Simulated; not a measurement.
# Simulated STM of Ru(0001)-(2x1)-Ce surface alloy, part 3 of 3

Aim: Tersoff-Hamann images and vacuum spectra of Ru(0001)-(2x1)-Ce surface alloy.

Plane-wave DFT, PBE-D3(BJ), built-in PAW (the session's first sound run).

So far, work function, upper face (eV): step 2 (relaxing the slab) 3.05; step 3 (band densities for the images) 3.06.

### Step 5. A changed input

Level of this step: plane-wave DFT, PBE-D3(BJ), built-in PAW; Tersoff-Hamann images.

Another changed input: it repeats the earlier run that gave the images with kpoints.mp_grid.shift to [0.5, 0.5, 0.0] and scf.eigensolver.kind to davidson; its output block differs too.

input.yaml reads:

```yaml
crystal:
  lattice:
    - [5.4, 0.0, 0.0]
    - [1.35, 2.3382685902, 0.0]
    - [0.0, 0.0, 24.6432]
  atoms:
    - { symbol: Ru, position: [0.33333333, 0.66666667, 0.3449227373] }
    - { symbol: Ru, position: [0.83333333, 0.66666667, 0.3449227373] }
    - { symbol: Ru, position: [0.0, 0.0, 0.4316971822] }
    - { symbol: Ru, position: [0.5, 0.0, 0.4316971822] }
    - { symbol: Ru, position: [0.3375900608, 0.6624099392, 0.5171360899] }
    - { symbol: Ru, position: [0.8346488021, 0.6653511979, 0.5168435548] }
    - { symbol: Ru, position: [-0.012823034, 0.012823034, 0.6046888403] }
    - { symbol: Ce, position: [0.4894835383, 0.0105164617, 0.6293598482] }
kpoints:
  mp_grid: { grid: [12, 24, 1], shift: [0.5, 0.5, 0.0] }
hamiltonian:
  xc: pbe
  dispersion: d3bj
scf:
  occupations: { method: fermi_dirac, width: 0.05 }
  convergence: { dr2_threshold: 1.0e-09 }
  n_extra_bands: 18
  eigensolver: { kind: davidson }
efield:
  axis: 3
  dipole_correction: true
  ramp_position: 0.97
  ramp_width: 0.06
output:
  band_densities: [{ e_range: [-0.7, 0] }, { e_range: [0, 0.7] }]
  write_potential: true
  write_density: true
  volumetric_format: npy
```

The run is started by

```bash
$ dft run input.yaml --threads 4 --pin off --max-ram 6144MiB --backend cpu --events-out ev --progress --plain --runs-dir out
```

Numbers of over 12 decimals in the logs are rounded to 6 here.

Output:

```text
Warning: crystal.symmetry: narrowed to the stabiliser of the k-point mesh — unitary ops 2 → 1; excluded 1 operation that carries a point of the 12×24×1 mesh (shift [0.5, 0.5, 0]) off the mesh (the run samples exactly the mesh kpoints.mp_grid names, as under crystal.symmetry.detect: false, and its converged state has the mesh's symmetry, not the crystal's; ε∞, the Born charges and the force constants of a linear response (`dielectric:` by the response, `phonons.method: dfpt`) are averaged over those of the crystal's operations that the state keeps within a tolerance, where `mesh_tensors`, `unaveraged_element` or `gamma_mean_max_change_ev_ang2` stands beside them; [rest of the remark cut]
[...]
Crystal: 8 atoms, lattice volume = 311.161 Å³
Basis set: ecut = 420 eV, 6073 PW (Γ)
Bands: 80, of which v1, the nominal top of the filled ones, is band 62 counted from 1 (61 counted from 0)
Symmetry: 1 space group operations
k-points: 144 of 288 (time reversal used)
[...]
SCF iter   1: F=—  HF=-47726.961223 eV  |F-HF|=—  |Δ(HF+E_count)|=         —  Δρ=1.88e-2  dr2=8.60e0  ethr=1.77e-3  p=0.166 e·Å  D=9.66e-2 V/Å  ΔV_dip=-2.38 eV  dr2_dipole=2.94e0  V_vac-E_F(+/−)=2.41/4.79 eV  ⟨swp⟩=6.4  Hψ=45749  notcnv=0
[...]
SCF iter   2: F=—  HF=-47726.895761 eV  |F-HF|=—  |Δ(HF+E_count)|=   6.55e-2  Δρ=6.58e-3  dr2=2.51e-1  ethr=1.70e-4  p=0.131 e·Å  D=7.64e-2 V/Å  ΔV_dip=-1.88 eV  dr2_dipole=8.44e-5  V_vac-E_F(+/−)=3.11/4.99 eV  ⟨swp⟩=5.8  Hψ=50702  notcnv=0  defer=67
eigensolver tolerance schedule calibrated: the retry pair's looser diagonalisation under-reported the residual by θ = 0.16 (0.16/decade); ethr = c·dr2/N_el runs at the constant in force after the calibration composes with the one it found (an armed cap, an earlier calibration), c = 4.1e-2
SCF iter   3: F=—  HF=-47726.873123 eV  |F-HF|=—  |Δ(HF+E_count)|=   2.26e-2  Δρ=3.16e-3  dr2=1.25e-1  ethr=8.20e-5  p=0.143 e·Å  D=8.34e-2 V/Å  ΔV_dip=-2.06 eV  dr2_dipole=2.63e-2  V_vac-E_F(+/−)=3.00/5.05 eV  ⟨swp⟩=5.1  Hψ=34616  notcnv=0  defer=8
[...]
SCF iter  12: F=-47726.861396 eV  HF=-47726.861396 eV  |F-HF|=8.08e-10  |Δ(HF+E_count)|=   5.61e-9  Δρ=2.21e-7  dr2=1.23e-10  ethr=2.36e-12 (applied; sched 1.00e-12)  p=0.143 e·Å  D=8.31e-2 V/Å  ΔV_dip=-2.05 eV  dr2_dipole=2.73e-12  V_vac-E_F(+/−)=3.06/5.11 eV  ⟨swp⟩=3.0  Hψ=21654  notcnv=0
SCF 1 converged in 12 iterations: F = -47726.861396 eV  dr2 = 1.23e-10
[...]
SCF converged after 12 iterations
Free energy (F): -47726.861396 eV
[...]
Internal energy: -47726.774128 eV  (E = F + TS)
E sigma→0 (E₀):  -47726.817762 eV
Entropy (-TS):   -0.087268 eV (-10.909 meV/atom)
Fermi energy:    6.103234 eV
Dipole field:    D = 0.083138 V/Å  (p = 0.142962 e·Å, saw-weighted, corrected)
Work function:   Φ+ = 3.0595 eV   Φ− = 5.1083 eV
[...]
--- Band table (eV; the first three rows and the last of 144) ---
  k-point 0: bands = [... 58 lower, 5.4769, 5.5578, 5.9127, 6.2197, 6.2703, 6.3859, 6.4328, 6.6537, ... 14 higher]
  k-point 1: bands = [... 58 lower, 5.4210, 5.5242, 5.7769, 6.0845, 6.2538, 6.3585, 6.4416, 6.4897, ... 14 higher]
  k-point 2: bands = [... 58 lower, 5.3183, 5.4641, 5.5646, 5.7956, 6.0169, 6.3642, 6.3871, 6.4959, ... 14 higher]
  k-point 143: bands = [... 58 lower, 5.2486, 5.3854, 5.4624, 5.6548, 5.8019, 5.8312, 5.9701, 6.0696, ... 14 higher]
--- Band densities, each state counted as filled ---
  window                                       electrons  max residual (eV)  cut levels
  e_range: [-0.7, 0]                            6.416667             1.5e-5           0
  e_range: [0, 0.7]                            10.541667             4.6e-4           0
```

It took 52 s on 4 threads of AMD EPYC 9R45, shared host; peak memory 3 GiB.

This step gave:

| Quantity | Value |
| --- | --- |
| energy at zero smearing | -47726.8178 eV |
| work function, lower face | 5.108 eV |
| dipole along the normal | 0.1430 e·Å |
| decay constant at -0.7 V | 0.9470 Å⁻¹ |
| decay constant at +0.7 V | 0.8592 Å⁻¹ |
| step between the vacuum levels | -2.049 eV |

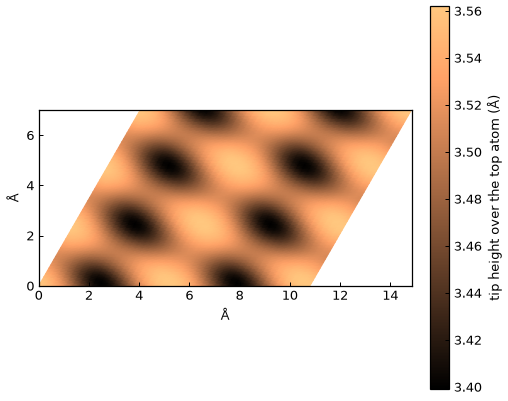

Tip height over the top atom over a1 and a2. Constant current at the density 3.003e-04 e/Å^3, sample bias -0.7 V. The cell is repeated, with its origin at the lower left corner.

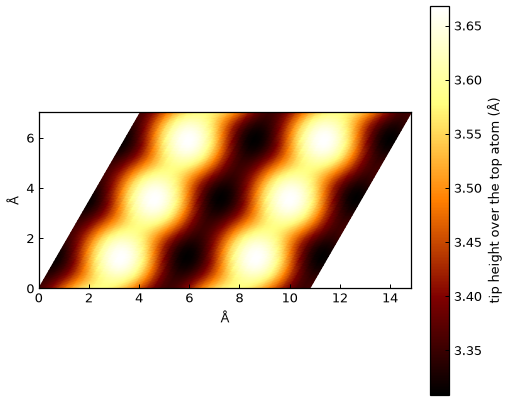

Tip height over the top atom over a1 and a2. Constant current at the density 3.461e-04 e/Å^3, sample bias +0.7 V. The cell is repeated, with its origin at the lower left corner.

```tsv
quantity	this run	earlier run	difference
work function, upper face (eV)	3.059	3.059	4.5e-4
work function, lower face (eV)	5.108	5.113	-0.0045
dipole along the normal (e·Å)	0.1430	0.1433	-3.4e-4
decay constant at -0.7 V (Å⁻¹)	0.9470	0.9479	-8.7e-4
corrugation at -0.7 V, setpoint from 3.5 Å (Å)	0.1647	0.1630	0.0016
decay constant at +0.7 V (Å⁻¹)	0.8592	0.8616	-0.0025
corrugation at +0.7 V, setpoint from 3.5 Å (Å)	0.3611	0.3629	-0.0019
```

Nothing in the table moves by 0.01 in its unit (for the dipole 0.5 % and 5e-5 e·Å).

### Step 6. Results

| Quantity | Value |
| --- | --- |
| work function | 3.06 eV |
| filled states, sample bias -0.2 V, setpoint the mean density at 3.5 Å | corrugation 0.17 Å, highest over Ru |
| filled states, sample bias -0.7 V, setpoint the mean density at 3.5 Å | corrugation 0.16 Å, highest over Ru |
| filled states, sample bias -1.5 V, setpoint the mean density at 3.5 Å | corrugation 0.18 Å, highest over Ru |
| empty states, sample bias +0.2 V, setpoint the mean density at 3.5 Å | corrugation 0.28 Å, highest over Ru |
| empty states, sample bias +0.7 V, setpoint the mean density at 3.5 Å | corrugation 0.36 Å, highest 1.3 Å off the nearest upper atom (Ce) |
| empty states, sample bias +1.5 V, setpoint the mean density at 3.5 Å | corrugation 0.34 Å, highest 1.4 Å off the nearest upper atom (Ce) |

In words: The bright spots lie over Ru in the filled states and over Ru or, by bias and height, over a site between the upper atoms in the empty states, with corrugations from 0.16 to 0.36 Å. Between 3 and 5 Å the density falls as exp(−2κz) with κ from 0.68 to 1.00 Å⁻¹, so the current drops by a factor of 3.9 to 7.4 per ångström. The Tersoff-Hamann model takes an s-wave tip and leaves out forces between tip and sample. The in-plane cell was held at the value typed in, not relaxed. The main runs have no spin polarisation; a magnetic state could lie lower and would change these results. Spin-orbit coupling is left out, which matters for the bands of elements this heavy.

[Logs are printed without paths, hosts, clocks, repeated set-up lines and the standing remarks that a program may print on its own settings, such as how far it seeks lower states.]

[Hosts, paths, dates, database ids (printed as entryN), source tags and the programs' standing remarks are cut or masked in the printed files.]
